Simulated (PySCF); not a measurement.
# Ways to converge the SCF of Pb⁻ (quartet), part 2 of 2

PySCF 2.14.0; each run moves one setting of the base script, with the edits that it forces.

**8. Smearing width 0.005 hartree**

Edit 6 changes smearing width: none → 0.005 hartree; step after the SCF: mp2 → none.

input.py

```python
from pyscf import gto, scf

mol = gto.M(
    atom='Pb 0 0 0',
    basis='x2c-svpall',
    charge=-1,
    spin=3,
    symmetry=True,
    verbose=4,
)
mf = scf.UHF(mol)
mf = mf.sfx2c1e()
mf = scf.addons.smearing_(mf, sigma=0.005, method='fermi')
mf.kernel()
mf.dip_moment()
print('orbital energies (hartree):', [e[max(0, n-3):n+3].round(4) for e, n in zip(mf.mo_energy, mol.nelec)])
```

On the command line:

```
OMP_NUM_THREADS=1 python input.py
```

The program printed:

```text
PySCF version 2.14.0

[INPUT] verbose = 4
[INPUT] num. atoms = 1
[INPUT] num. electrons = 83
[INPUT] charge = -1
[INPUT] spin (= nelec alpha-beta = 2S) = 3
[INPUT] symmetry True subgroup None
[INPUT] Mole.unit = angstrom
[INPUT] Symbol           X                Y                Z      unit          X                Y                Z       unit  Magmom
[INPUT]  1 Pb     0.000000000000   0.000000000000   0.000000000000 AA    0.000000000000   0.000000000000   0.000000000000 Bohr   0.0

nuclear repulsion = 0
point group symmetry = SO3
symmetry origin: [0. 0. 0.]
symmetry axis x: [1. 0. 0.]
symmetry axis y: [0. 1. 0.]
symmetry axis z: [0. 0. 1.]
num. orbitals of irrep s+0 = 7
num. orbitals of irrep p-1 = 7
num. orbitals of irrep p+0 = 7
num. orbitals of irrep p+1 = 7
num. orbitals of irrep d-2 = 4
num. orbitals of irrep d-1 = 4
num. orbitals of irrep d+0 = 4
num. orbitals of irrep d+1 = 4
num. orbitals of irrep d+2 = 4
num. orbitals of irrep f-3 = 2
num. orbitals of irrep f-2 = 2
num. orbitals of irrep f-1 = 2
num. orbitals of irrep f+0 = 2
num. orbitals of irrep f+1 = 2
num. orbitals of irrep f+2 = 2
num. orbitals of irrep f+3 = 2
number of shells = 4
number of NR pGTOs = 182
number of NR cGTOs = 62
basis = x2c-svpall
ecp = {}

******** <class 'pyscf.scf.smearing.SmearingsfX2C1eSymAdaptedUHF'> ********
method = SmearingsfX2C1eSymAdaptedUHF
initial guess = minao
damping factor = 0
level_shift factor = 0
DIIS = <class 'pyscf.scf.diis.CDIIS'>
diis_start_cycle = 1
diis_space = 8
diis_damp = 0
SCF conv_tol = 1e-09
SCF conv_tol_grad = None
SCF max_cycles = 50
direct_scf = True
direct_scf_tol = 1e-13
number electrons alpha = 43  beta = 40

******** <class 'pyscf.x2c.sfx2c1e.SpinFreeX2CHelper'> ********
approx = 1e
xuncontract = 1
Freeze 0 electrons in irreps []
    83 free electrons in irreps s+0 p-1 p+0 p+1 d-2 d-1 d+0 d+1 d+2 f-3 f-2 f-1 f+0 f+1 f+2 f+3
Set gradient conv threshold to 3.16228e-05
init E= -20882.4289154237
    sigma = 0.005  Optimized mu = -0.0658415393663  entropy = 4.15888308336
    Total E(T) = -20882.7187363661  Free energy = -20882.7395307815  E0 = -20882.7291335738
cycle= 1 E= -20882.7187363661  delta_E= -0.29  |g|= 0.127  |ddm|= 0.377
    sigma = 0.005  Optimized mu = 0.132182313651  entropy = 4.15888308336
    Total E(T) = -20882.727903356  Free energy = -20882.7486977714  E0 = -20882.7383005637
cycle= 2 E= -20882.727903356  delta_E= -0.00917  |g|= 0.0722  |ddm|= 0.431
    sigma = 0.005  Optimized mu = 0.117065428061  entropy = 4.15888308336
    Total E(T) = -20882.7290186822  Free energy = -20882.7498130976  E0 = -20882.7394158899
cycle= 3 E= -20882.7290186822  delta_E= -0.00112  |g|= 0.00854  |ddm|= 0.0605
    sigma = 0.005  Optimized mu = 0.112510652906  entropy = 4.15888308313
    Total E(T) = -20882.7290545052  Free energy = -20882.7498489207  E0 = -20882.739451713
cycle= 4 E= -20882.7290545052  delta_E= -3.58e-05  |g|= 0.00167  |ddm|= 0.0164
    sigma = 0.005  Optimized mu = 0.112238128179  entropy = 4.15888305258
    Total E(T) = -20882.7290568464  Free energy = -20882.7498512616  E0 = -20882.739454054
cycle= 5 E= -20882.7290568464  delta_E= -2.34e-06  |g|= 0.000158  |ddm|= 0.00901
    sigma = 0.005  Optimized mu = 0.112262524278  entropy = 4.15887982126
    Total E(T) = -20882.7290570311  Free energy = -20882.7498514302  E0 = -20882.7394542307
cycle= 6 E= -20882.7290570311  delta_E= -1.85e-07  |g|= 9.18e-05  |ddm|= 0.00146
    sigma = 0.005  Optimized mu = 0.112269246821  entropy = 4.15857477826
    Total E(T) = -20882.7290715473  Free energy = -20882.7498644212  E0 = -20882.7394679842
cycle= 7 E= -20882.7290715473  delta_E= -1.45e-05  |g|= 0.000845  |ddm|= 0.00946
    sigma = 0.005  Optimized mu = 0.112270693428  entropy = 4.1588830636
    Total E(T) = -20882.7290568777  Free energy = -20882.749851293  E0 = -20882.7394540853
cycle= 8 E= -20882.7290568777  delta_E= 1.47e-05  |g|= 6.98e-06  |ddm|= 0.0105
    sigma = 0.005  Optimized mu = 0.11227121808  entropy = 4.15888308332
    Total E(T) = -20882.7290568767  Free energy = -20882.7498512921  E0 = -20882.7394540844
cycle= 9 E= -20882.7290568767  delta_E= 9.31e-10  |g|= 2.99e-07  |ddm|= 8.8e-05
    sigma = 0.005  Optimized mu = 0.112271213095  entropy = 4.15888307989
    Total E(T) = -20882.7290568769  Free energy = -20882.7498512923  E0 = -20882.7394540846
Extra cycle  E= -20882.7290568769  delta_E= -1.67e-10  |g|= 2.84e-06  |ddm|= 3.17e-05
converged SCF energy = -20882.7290568769  <S^2> = -4.2632564e-14  2S+1 = 1
Dipole moment(X, Y, Z, Debye): -0.00000,  0.00000, -0.00000
orbital energies (hartree): [array([0.1123, 0.1123, 0.1123, 0.4854, 0.6395, 0.6395]), array([-0.8403, -0.8403, -0.3376,  0.1123,  0.1123,  0.1123])]
```

Wall time 3.5 s (1 thread of Arm Neoverse V2, shared host).

Result: E(SCF) = -20882.729057 Eh, 9 cycles, ⟨S²⟩ = 0.000.

Smearing with one chemical potential does not keep the typed spin. The energy is that at the smeared occupations, without the entropy term. Smearing with one chemical potential need not keep the typed spin, and ⟨S²⟩ has no meaning at fractional occupations. Both spins end with the same levels: the smearing has lost the typed open shell.

**9. All runs together**

This closing draws on all 2 parts.

```
                         run  E(SCF) (hartree)  from base (eV)   cycles  gap, α spin (eV)                           after the SCF
                        base     -20882.962344               0        8             13.82  MP2 correlation -8.043 eV, core frozen
    level shift -0.2 hartree     -20882.962344          0.0000        9             13.82  MP2 correlation -8.043 eV, core frozen
      second-order solver on     -20882.962344          0.0000  2 macro             13.82  MP2 correlation -8.043 eV, core frozen
    point-group symmetry off     -20882.962344          0.0000        8             13.82  MP2 correlation -8.043 eV, core frozen
           initial guess chk     -20882.962344          0.0000        8             13.82  MP2 correlation -8.043 eV, core frozen
                 damping 0.2     -20882.962344          0.0000       11             13.82  MP2 correlation -8.043 eV, core frozen
smearing width 0.005 hartree     -20882.729057  not comparable        9               n/a                                     n/a
```

Wall time on 1 thread of Arm Neoverse V2, shared host, start-up included: base 3.6 s; level shift -0.2 hartree 3.7 s; second-order solver on 3.7 s; point-group symmetry off 3.7 s; initial guess chk 3.7 s; damping 0.2 3.7 s; smearing width 0.005 hartree 3.5 s.

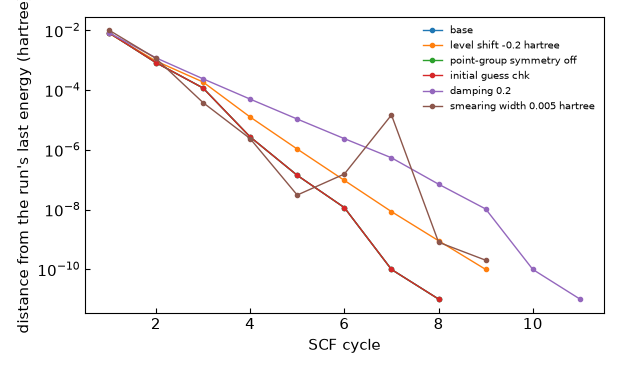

Convergence of the SCF energy, run by run.

The SCF energy stays the same, to the digits that matter, with level shift -0.2 hartree or second-order solver on or point-group symmetry off or initial guess chk or damping 0.2. PySCF falls back to minao for a guess that it doesn't know or can't read, so that run repeats the base. The base needs 8 cycles and the run with damping 0.2 needs 11.
